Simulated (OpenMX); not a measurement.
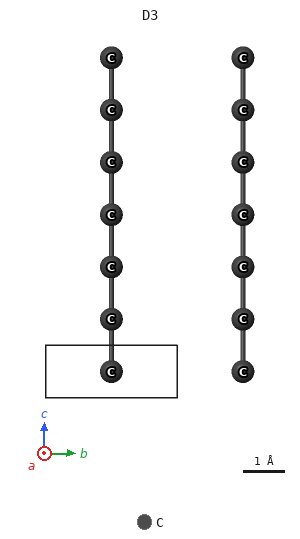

A crystal of C (a generated structure, set up in P4/mmm), relaxed (cell and atoms) with several dispersion corrections. The picture shows the result with D3. The picture is a ball-and-stick view of the cell of the calculation, repeated 1 × 2 × 7 with one cell outlined, seen along the a axis.

Computed with OpenMX 3.8.5: PBE, OpenMX 2013 PBE set. Settings: k-point mesh 5 × 5 × 13; occupations fermi-dirac; smearing width 0.05 eV; basis quick; no spin polarisation.

| dispersion correction | volume (Å³/atom) | a (Å) | c (Å) |
| --- | --- | --- | --- |
| D3 | 13.544 | 3.241 | 1.289 |
| none | 14.469 | 3.349 | 1.290 |
| D4 | 13.123 | 3.192 | 1.288 |
| D3(BJ) | ? | ? | ? |

One row is withheld. What does the calculation give there?

Answer. With D3(BJ) the volume falls between D4 (13.123) and D3 (13.544). The calculation gives 13.193 Å³/atom (a = 3.200 Å, c = 1.288 Å). In order of volume: D4 < D3(BJ) < D3 < none; the spread is 10.3 %.

Each member starts from this one structure; whether another phase lies lower wasn't checked.

Wall-clock times: PBE+D3 cell relaxation, 88 s; PBE+D3(BJ) cell relaxation, 88 s; PBE cell relaxation, 92 s; PBE+D4 cell relaxation, 97 s. They ran on one thread of Arm Neoverse V2. The times give a sense of scale, and aren't a controlled comparison. The hosts were shared with other jobs.
